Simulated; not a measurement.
## Si2N3: single-point calculation

System: Si2N3 (R-3c, 10 atoms in the cell).
Method: DFT PBE, scalar-relativistic, plane waves, PAW, no spin polarisation.

The structure was made by swapping elements on the sites of another compound; it need not be a known phase. It belongs to a series of runs on one base structure; here: corundum type (R-3c, No. 167). Figures and captions count atoms from 1; the log counts them from 0 in places.

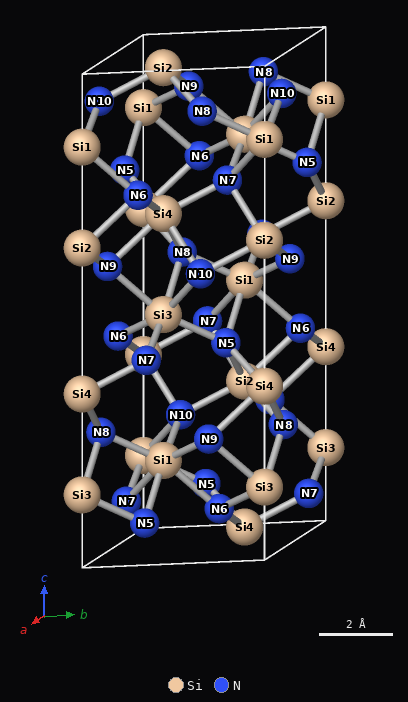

**Figure 1.** The structure (ball-and-stick view of the cell 3 times as large as that of the calculation, set on its symmetry axes, seen slightly off an axis; atoms are numbered from 1 in the order of the input). Near neighbours in the crystal (not all of them lie inside the picture): Si has 6 N at 1.98 to 2.11 Å; N has 4 Si at 1.98 to 2.11 Å.

**Input**
```yaml
crystal:
  lattice:
    - [2.543163037, 1.468295864, 4.6289386357]
    - [-2.543163037, 1.468295864, 4.6289386357]
    - [0.0, -2.9365917281, 4.6289386357]
  atoms:
    - { symbol: Si, position: [0.85218, 0.85218, 0.85218] }
    - { symbol: Si, position: [0.64782, 0.64782, 0.64782] }
    - { symbol: Si, position: [0.14782, 0.14782, 0.14782] }
    - { symbol: Si, position: [0.35218, 0.35218, 0.35218] }
    - { symbol: "N", position: [0.05625, 0.44375, 0.75] }
    - { symbol: "N", position: [0.75, 0.05625, 0.44375] }
    - { symbol: "N", position: [0.44375, 0.75, 0.05625] }
    - { symbol: "N", position: [0.94375, 0.55625, 0.25] }
    - { symbol: "N", position: [0.25, 0.94375, 0.55625] }
    - { symbol: "N", position: [0.55625, 0.25, 0.94375] }
basis:
  ecutwfc: 420
kpoints:
  mp_grid: { grid: [6, 6, 6] }
hamiltonian:
  xc: pbe
scf:
  occupations: { method: gaussian, width: 0.1 }
  lower_state_search: "off"
output:
  forces: true
  stress: true
  eigenvalues: true
```

Hardware: 1 thread of Intel Xeon @ 2.90GHz (Ice Lake), 192 GiB of memory available, shared host.

Launched with:
```bash
dft run input.yaml --threads 1 --pin off --max-ram 2560MiB --backend cpu --events-out ev --progress --plain --runs-dir out
```

**Output**
```
Engine: dft, x86_64-unknown-linux-gnu
Pseudopotentials: kind: paw
Pseudopotential: Si, paw, valence charge 4, recommended cutoff 420 eV (normal), Si.paw
Pseudopotential: N, paw, valence charge 5, recommended cutoff 420 eV (normal), N.paw
Functional definition: PBE
  parameter kappa = 0.804
  parameter beta = 0.06672455060314922
  exchange = pbe_x(kappa = kappa, mu = beta*pi^2/3)
  correlation = pbe_c(beta = beta)
Crystal: 10 atoms, lattice volume = 103.710 Å³
Basis set: ecut = 420 eV, 2067 PW (Γ), exchange–correlation on 80×80×80 points (8 copies of the dense FFT grid, shifted against one another)
Bands: 33, of which v1, the nominal top of the filled ones, is band 23 counted from 1 (22 counted from 0)
Symmetry: 12 space group operations
Space group: R-3c (ITA 167), of the structure as read, at distance tolerance 4.7e-5 Å
k-points: 32 of 216
Non-local potential: Si, projectors of the file, l = 0: 2, l = 1: 2, l = 2: 2
Non-local potential: N, projectors of the file, l = 0: 2, l = 1: 2, l = 2: 1
PAW form: soft (Blöchl's): semilocal exchange-correlation on the pseudo side does not see the compensation charge
PAW one-centre angular grid: Si, 110 points (default); XC on 64 Gauss nodes
PAW one-centre angular grid: N, 110 points (default); XC on 64 Gauss nodes
Initial density: superposition of atomic densities (neutral atoms: chi_scale 0, normalization atom), corrected by the library's trained network
Initial wavefunctions: pseudopotential atomic-orbital guess
Functional: x = pbe(κ = 0.804, μ = 0.2195149727645171), c = pbe(β = 0.06672455060314922)
SCF iter   1: F=—  HF=-4848.167500 eV  |F-HF|=—  |Δ(HF+E_count)|=         —  Δρ=7.02e-3  dr2=3.98e-2  ethr=1.77e-3  ⟨swp⟩=6.2  Hψ=5316  notcnv=0  defer=86
preconditioner: auto → Kerker (q_TF=auto, 2.383 Å⁻¹)  [metal: Δε(μ)=0.001 eV  Ē_g=12.146 eV  σ=0.100 eV  W_gap=0.01  n_scr=20 (ndim 8)  ℏωp=24.7 eV  f_vac=0.000  D(μ)=7.96/eV (n_scr^D=88)]
SCF iter   2: F=—  HF=-4848.158667 eV  |F-HF|=—  |Δ(HF+E_count)|=   8.83e-3  Δρ=3.20e-3  dr2=7.98e-3  ethr=8.65e-5  ⟨swp⟩=1.5  Hψ=1586  notcnv=0  defer=105
SCF iter   3: F=—  HF=-4848.157288 eV  |F-HF|=—  |Δ(HF+E_count)|=   1.38e-3  Δρ=5.50e-4  dr2=2.62e-4  ethr=1.74e-5  ⟨swp⟩=2.3  Hψ=1441  notcnv=0  defer=105
SCF iter   4: F=—  HF=-4848.157275 eV  |F-HF|=—  |Δ(HF+E_count)|=   1.33e-5  Δρ=1.09e-4  dr2=1.67e-5  ethr=5.70e-7  ⟨swp⟩=2.6  Hψ=1732  notcnv=0  defer=105
SCF iter   5: F=—  HF=-4848.157265 eV  |F-HF|=—  |Δ(HF+E_count)|=   9.39e-6  Δρ=4.23e-5  dr2=2.69e-6  ethr=3.63e-8  ⟨swp⟩=2.8  Hψ=1768  notcnv=0  defer=105
SCF iter   6: F=—  HF=-4848.157266 eV  |F-HF|=—  |Δ(HF+E_count)|=   1.22e-6  Δρ=9.56e-6  dr2=1.04e-7  ethr=5.84e-9  ⟨swp⟩=2.3  Hψ=1590  notcnv=0  defer=105
SCF iter   7: F=-4848.157267 eV  HF=-4848.157267 eV  |F-HF|=4.37e-10  |Δ(HF+E_count)|=   1.39e-7  Δρ=2.34e-6  dr2=4.08e-9  ethr=2.17e-10  ⟨swp⟩=11.4  Hψ=5329  notcnv=0
SCF 1 converged in 7 iterations: F = -4848.157267 eV  dr2 = 4.08e-9
  greatest PAW one-centre occupation: 0.795 electrons in one spin orbital (limit 2), on the N atom at site 9 (counted from 0), in its partial waves of l = 0
SCF converged after 7 iterations
Free energy (F): -4848.157267 eV
Harris-Foulkes:  -4848.157267 eV  (|F-HF|=4.37e-10)
Internal energy: -4848.116602 eV  (E = F + TS)
E sigma→0 (E₀):  -4848.136934 eV
Entropy (-TS):   -0.040665 eV (-4.066 meV/atom)
Fermi energy:    7.647258 eV
--- Per-component energies (eV) ---
  E_band       = 77.321137
  E_kinetic    = 927.721067
  E_local      = -1172.020786  (includes V_loc(G=0)·N_el)
  E_nonlocal   = 358.587699
  E_hartree    = 359.692622
  E_xc         = -574.711610
  E_vxc        = -637.731967  (∫ρ·V_xc dr)
  E_paw        = -2808.827955  (= ΣΔE_a)
  E_vpaw       = -118.621938  (= ΣTr[D̂ρ^β])
  E_aug_tail   = 0.000564  (compensation charges beyond the density's cutoff)
  E_ewald      = -1938.558202
  E_smearing   = -0.040665  (= −TS)
  E_closure    = 0.000000  (closes the sum)
  Σ components = -4848.157267   (vs F -4848.157267, Δ=0.00e0)
--- Forces (eV/Å), atoms counted from 1 ---
  atom   1  Si     0.00000000    -0.00000000     0.10008715
  atom   2  Si     0.00000000     0.00000000    -0.10008715
  atom   3  Si    -0.00000000     0.00000000    -0.10008715
  atom   4  Si    -0.00000000    -0.00000000     0.10008715
  atom   5  N     -0.11200406     0.00000000     0.00000000
  atom   6  N      0.05600203    -0.09699836    -0.00000000
  atom   7  N      0.05600203     0.09699836     0.00000000
  atom   8  N      0.11200406     0.00000000     0.00000000
  atom   9  N     -0.05600203     0.09699836     0.00000000
  atom  10  N     -0.05600203    -0.09699836    -0.00000000
  max |Σ_I F_I| component: 2.78e-17 eV/Å
--- Stress (GPa, compression-positive) ---
      -40.723196       0.000000       0.000000
        0.000000     -40.723196      -0.000000
        0.000000      -0.000000     -36.539539
  P = ⅓ Tr σ = -39.3286 GPa (-393.286 kbar)
--- Band table (eV; the first three rows and the last of 32) ---
  k-point 0: bands = ["-9.0689", "-5.7927", "-5.4028", "-5.4028", "-4.7958", "-4.7958", "-1.1630", "-0.3227", "1.5711", "1.5711", "2.3663", "2.6277", "3.3792", "3.3792", "4.0397", "6.3973", "6.3973", "6.8664", "6.8664", "7.6154", "7.6154", "7.6663", "8.1068", "8.1068", "10.8163", "12.0274", "13.2916", "15.0967", "15.0967", "15.3710", "15.3710", "15.6614", "16.4043"]
  k-point 1: bands = ["-8.9020", "-5.9279", "-5.5808", "-5.4511", "-4.9581", "-4.8287", "-0.9202", "-0.1550", "0.9251", "2.0403", "2.2638", "3.3155", "3.3356", "4.1193", "4.6858", "5.5350", "6.2491", "6.6195", "6.9110", "6.9866", "7.3396", "7.4967", "8.0341", "8.0816", "11.5975", "12.0677", "13.6538", "14.8386", "14.8437", "14.8458", "15.8146", "15.9391", "16.4529"]
  k-point 2: bands = ["-8.4138", "-6.7220", "-5.5075", "-5.4978", "-5.2282", "-4.9781", "-0.5142", "0.2581", "0.5007", "2.1976", "3.0147", "3.8085", "3.8939", "4.8128", "5.1253", "5.3773", "5.6684", "5.9516", "6.4381", "6.4597", "7.1776", "7.2540", "7.8546", "7.9288", "12.0807", "12.6398", "12.9924", "14.1391", "15.1797", "15.2162", "15.9439", "16.0257", "16.3260"]
  k-point 31: bands = ["-7.8703", "-7.8703", "-5.1609", "-5.1609", "-5.1609", "-5.1609", "0.1950", "0.1950", "2.4498", "2.4498", "3.0219", "3.0219", "3.0219", "3.0219", "5.1402", "5.1402", "5.8243", "5.8243", "5.8243", "5.8243", "7.7289", "7.7289", "7.7289", "7.7289", "11.9790", "11.9790", "13.5649", "13.5649", "16.0625", "16.0625", "16.6270", "16.6270", "16.6270"]
```

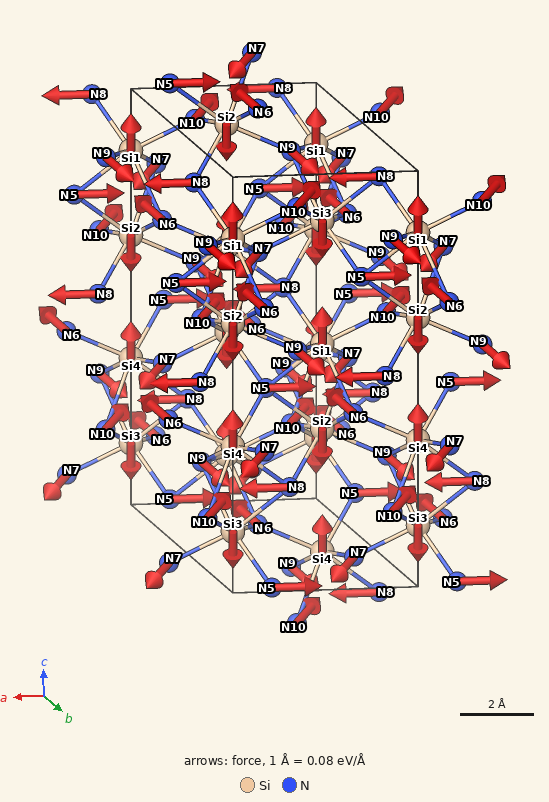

**Figure 2.** Forces on the atoms as red arrows (ball-and-stick view of the cell 3 times as large as that of the calculation, set on its symmetry axes, seen at an oblique angle; bonded neighbours outside the cell are drawn too; atoms are numbered from 1 in the order of the input). The largest act on all 6 N atoms (0.11 eV/Å); all 4 Si atoms (0.10 eV/Å). The geometry is not a stationary point of this energy.

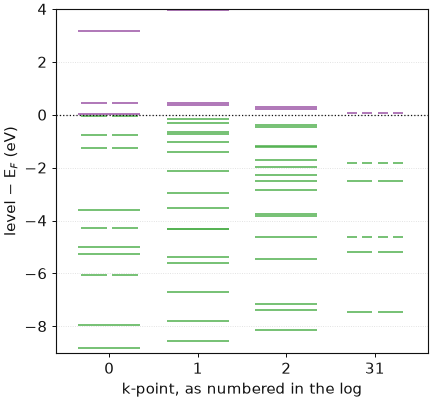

**Figure 3.** Kohn–Sham levels near the Fermi level (dotted) at the few k-points that the log prints; levels within 0.02 eV of each other stand side by side. The system is metallic on the full mesh.

**Key numbers**

```csv
quantity,value
outcome,converged
space group (tolerance 0.01 Å),R-3c (167)
electrons treated,46
free energy,−4848.1573 eV
Fermi energy,7.647 eV
gap on the k-point mesh,none (metallic)
pressure,−39.33 GPa
largest force (length of the vector),0.112 eV/Å
wall time,7.6 s
peak memory,0.45 GiB
```

**Notes**

The cell is under a tension of 39 GPa at this level, so it is not at its equilibrium volume.
